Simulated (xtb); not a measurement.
# CH6GaN (SMILES C[NH][GaH2]) at GFN2-xTB

Aim: the energy change on altering one bond length of CH6GaN at GFN2-xTB, from 2 runs. 

Program for the calculation: xtb 6.7.1.

4 further runs of the same task are left out: 2 that didn't finish, 2 set aside as unsound or not needed.

### 1 The system as given

CH6GaN has 9 atoms, charge 0, and is taken as a singlet. SMILES: `C[NH][GaH2]`. The shape comes from GFN2-xTB, which is rough for such elements, and wasn't checked as a minimum.

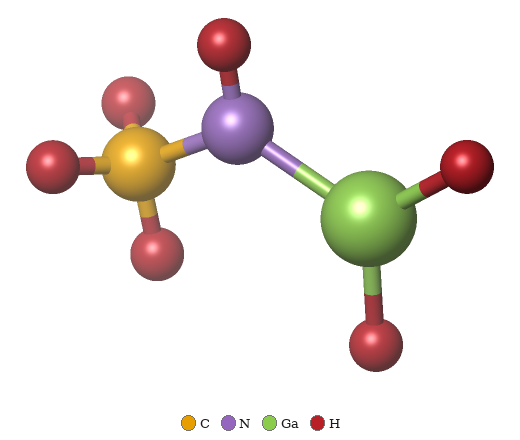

The structure, seen from a chosen angle (carbon amber, nitrogen purple, gallium green, hydrogen red).

### 2 Energy and forces at GFN2-xTB

File detailed.inp:

```
$chrg 0
$spin 0
$end
```

File struc.tmol:

```
$coord
     -0.805476863360      1.880749925534     -1.290342792417  c
      0.909374005692     -0.192015071523     -0.661857677889  n
      0.563875378327     -2.311475201120      2.005812000462  ga
     -2.315745982161      1.922134927663      0.123134554281  h
     -1.667513229631      1.620534638173     -3.153367086902  h
      0.162629830285      3.710741807360     -1.263281914312  h
      2.337137681892     -0.310500899537     -1.935967722895  h
      2.537902185372     -4.440856392871      2.387687855726  h
     -1.722164109155     -1.879332630940      3.788163886686  h
$end
```

Command:

```bash
$ xtb struc.tmol --gfn2 --json --grad -I detailed.inp | tee out.txt
```

Output:

```text
* xtb version 6.7.1
[...]
          :  # basis functions                  24          :
[...]
          :  # electrons                        18          :
[...]
          :  Hamiltonian                  GFN2-xTB          :
[...]
          :  net charge                          0          :
          :  unpaired electrons                  0          :
[...]
   *** convergence criteria satisfied after 10 iterations ***
[...]
         ::                     SUMMARY                     ::
         :::::::::::::::::::::::::::::::::::::::::::::::::::::
         :: total energy              -9.290511200537 Eh    ::
         :: gradient norm              0.000900127578 Eh/a0 ::
         :: HOMO-LUMO gap              4.177872800967 eV    ::
         ::.................................................::
         :: SCC energy                -9.384183140507 Eh    ::
         :: -> isotropic ES            0.023707775219 Eh    ::
         :: -> anisotropic ES          0.003540966016 Eh    ::
         :: -> anisotropic XC          0.005323673572 Eh    ::
         :: -> dispersion             -0.003751451311 Eh    ::
         :: repulsion energy           0.093671939970 Eh    ::
         :: add. restraining           0.000000000000 Eh    ::
         :: total charge              -0.000000000000 e     ::
         :::::::::::::::::::::::::::::::::::::::::::::::::::::
[...]
         9        2.0000           -0.3675746             -10.0022 (HOMO)
        10                         -0.2140406              -5.8243 (LUMO)
[...]
     #   Z          covCN         q      C6AA      α(0)
     1   6 c        3.711    -0.020    21.065     6.559
     2   7 n        2.575    -0.293    27.569     7.798
     3  31 ga       2.652     0.114   215.846    32.947
     4   1 h        0.924     0.061     2.190     2.314
     5   1 h        0.924     0.038     2.472     2.459
     6   1 h        0.924     0.038     2.472     2.459
     7   1 h        0.860     0.168     1.282     1.774
     8   1 h        0.906    -0.053     4.171     3.195
     9   1 h        0.905    -0.054     4.197     3.205
[...]
     #   Z sym  total        # sym  WBO       # sym  WBO       # sym  WBO
 ---------------------------------------------------------------------------
     1   6 c    3.984 --     2 n    1.003     5 h    0.977     6 h    0.977
                             4 h    0.961
     2   7 n    3.308 --     3 ga   1.214     1 c    1.003     7 h    0.916
     3  31 ga   2.955 --     2 n    1.214     9 h    0.797     8 h    0.795
     4   1 h    0.996 --     1 c    0.961
     5   1 h    0.999 --     1 c    0.977
     6   1 h    0.999 --     1 c    0.977
     7   1 h    0.972 --     2 n    0.916
     8   1 h    0.997 --     3 ga   0.795     9 h    0.117
     9   1 h    0.997 --     3 ga   0.797     8 h    0.117
 ---------------------------------------------------------------------------
[...]
molecular dipole:
                 x           y           z       tot (Debye)
 q only:       -0.032       0.360      -0.370
   full:        0.021       0.264      -0.316       1.049
molecular quadrupole (traceless):
[...]
          | TOTAL ENERGY               -9.290511200537 Eh   |
          | GRADIENT NORM               0.000900127578 Eh/α |
          | HOMO-LUMO GAP               4.177872800967 eV   |
           -------------------------------------------------
[...]
```

Standard error:

```text
normal termination of xtb
```

Wall time 0.043 s (1 thread of AMD EPYC 7R43 (Zen 3), shared host).

### 3 The distorted shape at the same level

File mol.json:

```json
{
 "schema_name": "qcschema_molecule",
 "schema_version": 2,
 "symbols": [
  "C",
  "N",
  "Ga",
  "H",
  "H",
  "H",
  "H",
  "H",
  "H"
 ],
 "geometry": [
  -1.16239511,
  1.91036949,
  -0.97183512,
  0.55245576,
  -0.1623955,
  -0.34335001,
  0.20695714,
  -2.28185563,
  2.32431967,
  -2.67266422,
  1.95175449,
  0.44164222,
  -2.02443147,
  1.65015421,
  -2.83485942,
  -0.19428841,
  3.74036137,
  -0.94477425,
  2.33713768,
  -0.3105009,
  -1.93596772,
  2.18098394,
  -4.41123683,
  2.70619552,
  -2.07908235,
  -1.84971306,
  4.10667156
 ],
 "molecular_charge": 0,
 "molecular_multiplicity": 1
}
```

Command:

```bash
$ xtb --grad --gfn 2 -- mol.json > run.log
```

Output, shortened:

```text
* xtb version 6.7.1
[...]
          :  # basis functions                  24          :
[...]
          :  # electrons                        18          :
[...]
          :  Hamiltonian                  GFN2-xTB          :
[...]
          :  net charge                          0          :
          :  unpaired electrons                  0          :
[...]
   *** convergence criteria satisfied after 11 iterations ***
[...]
         ::                     SUMMARY                     ::
         :::::::::::::::::::::::::::::::::::::::::::::::::::::
         :: total energy              -9.264910637842 Eh    ::
         :: gradient norm              0.105002421850 Eh/a0 ::
         :: HOMO-LUMO gap              4.088265660122 eV    ::
         ::.................................................::
         :: SCC energy                -9.342451497657 Eh    ::
         :: -> isotropic ES            0.021264123322 Eh    ::
         :: -> anisotropic ES          0.005160224490 Eh    ::
         :: -> anisotropic XC          0.005941816898 Eh    ::
         :: -> dispersion             -0.003742800253 Eh    ::
         :: repulsion energy           0.077540859816 Eh    ::
         :: add. restraining           0.000000000000 Eh    ::
         :: total charge               0.000000000000 e     ::
         :::::::::::::::::::::::::::::::::::::::::::::::::::::
[...]
         9        2.0000           -0.3654313              -9.9439 (HOMO)
        10                         -0.2151903              -5.8556 (LUMO)
[...]
molecular dipole:
                 x           y           z       tot (Debye)
 q only:       -0.061       0.411      -0.398
   full:       -0.044       0.292      -0.284       1.041
molecular quadrupole (traceless):
[...]
          | TOTAL ENERGY               -9.264910637842 Eh   |
          | GRADIENT NORM               0.105002421850 Eh/α |
          | HOMO-LUMO GAP               4.088265660122 eV   |
           -------------------------------------------------
[...]
```

Standard error:

```text
normal termination of xtb
```

It took 0.042 s on 1 thread of AMD EPYC 7R43 (Zen 3), shared host.

### 4 What came out

Level: GFN2-xTB.

| quantity | value |
| --- | --- |
| first shape: total energy | -9.29051 Eh |
| first shape: dipole moment | 1.05 D |
| first shape: HOMO energy | -10.00 eV |
| first shape: LUMO energy | -5.82 eV |
| first shape: HOMO–LUMO gap | 4.18 eV |
| first shape: dispersion energy | -9.85 kJ/mol |
| first shape: largest force on an atom | 0.026 eV/Å |
| first shape: mean polarisability (D4 model) | 62.7 bohr³ |
| distorted shape: total energy | -9.26491 Eh |
| distorted shape: dipole moment | 1.04 D |
| distorted shape: HOMO energy | -9.94 eV |
| distorted shape: LUMO energy | -5.86 eV |
| distorted shape: HOMO–LUMO gap | 4.09 eV |
| distorted shape: dispersion energy | -9.83 kJ/mol |
| distorted shape: largest force on an atom | 4.060 eV/Å |
| distorted shape: mean polarisability (D4 model) | 62.8 bohr³ |
| energy change with the N2–H7 bond stretched from 1.015 to 1.268 Å | 0.697 eV |

With the N2–H7 bond stretched from 1.015 to 1.268 Å the energy rises by 0.70 eV (67.2 kJ/mol). Mulliken charges (first shape) run from -0.29 on N2 to +0.17 on H7.
